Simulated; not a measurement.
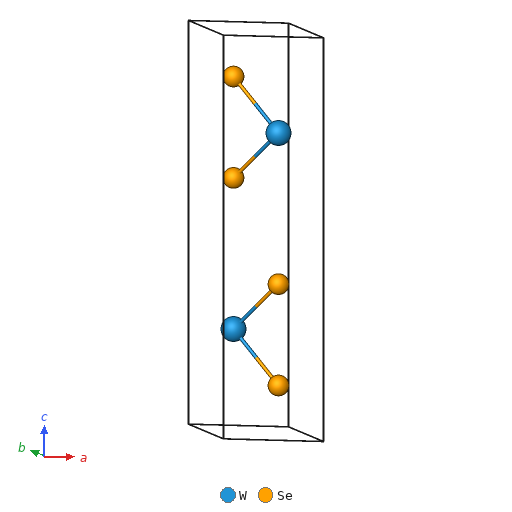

System: WSe₂, space group P6_3/mmc (No. 194) (cell built by us, not taken from a database). The picture shows the cell.

The given structure:
```yaml
crystal:
  lattice:
    - [3.29967, 0.00000, 0.00000]
    - [-1.64983, 2.85760, 0.00000]
    - [0.00000, 0.00000, 13.28019]
  atoms:
    - { symbol: W, position: [0.33333, 0.66667, 0.25000] }
    - { symbol: W, position: [0.66667, 0.33333, 0.75000] }
    - { symbol: Se, position: [0.66667, 0.33333, 0.37550] }
    - { symbol: Se, position: [0.66667, 0.33333, 0.12450] }
    - { symbol: Se, position: [0.33333, 0.66667, 0.87550] }
    - { symbol: Se, position: [0.33333, 0.66667, 0.62450] }
```

Method: Born effective charges by linear response at the zone centre, in units of the proton charge, Cartesian axes of the given cell; DFT, r2SCAN, plane waves, PAW. Level: r2SCAN, no spin polarisation.

| setting | value |
| --- | --- |
| periodic directions | 3 |
| potentials | PAW |
| wave cutoff | 500 eV |
| k mesh | 9×9×2 |

What does the calculation give for the mean Born effective charge of each atom? The cases: W 1; W 2; Se 1; Se 2; Se 3; Se 4.

W 1 and W 2 share the largest size, 0.90 e, and the charges add up to 0.00 e. W 1 and W 2 are equally anisotropic; for W 1: its diagonal components run from −1.07 to −0.56 e.

```tsv
atom	mean Born effective charge (e)	Born charge xx (e)	Born charge zz (e)
W 1	-0.90	-1.072	-0.564
W 2	-0.90	-1.072	-0.564
Se 1	0.45	0.536	0.282
Se 2	0.45	0.536	0.282
Se 3	0.45	0.536	0.282
Se 4	0.45	0.536	0.282
```

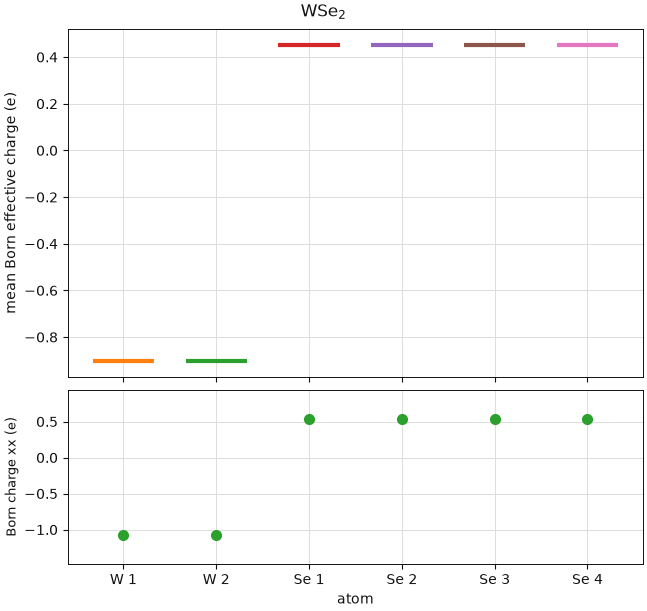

Limits of the calculation: empty bands loosely converged; reference bands not vouched for.

Run time: the run behind this (6 atoms in its input) took 70 s on one NVIDIA H100 GPU, with 2 threads of AMD EPYC 7R13 (Zen 3). The host was shared, so the time is rough. The program was a development build.
